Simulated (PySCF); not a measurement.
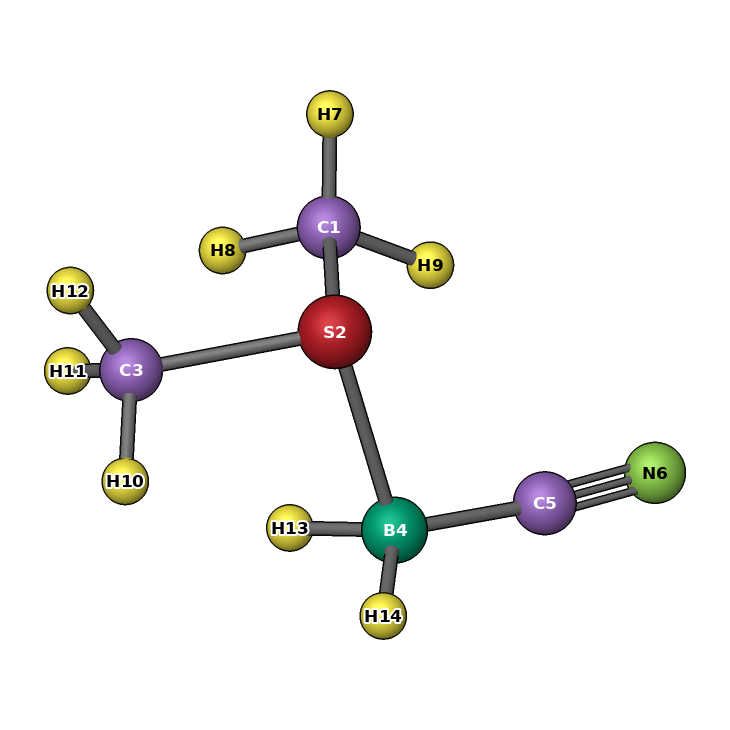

The questions are on isotropic NMR shieldings of the C atoms. Geometry: a frame of a GFN2-xTB molecular-dynamics simulation, not a minimum. Properties computed with GIAO PBE0/pcSseg-1 NMR shielding, non-relativistic, gas phase (PySCF 2.14.0).

Give the isotropic NMR shieldings of the C atoms atom by atom.

| atom | σ (ppm) |
| --- | --- |
| C1 | 160.6 |
| C3 | 151.4 |
| C5 | 44.9 |

Cost: the PBE0/pcSseg-1 NMR shielding run behind this (14 atoms in its input) took 49 s (wall time) on one thread (processor not recorded).
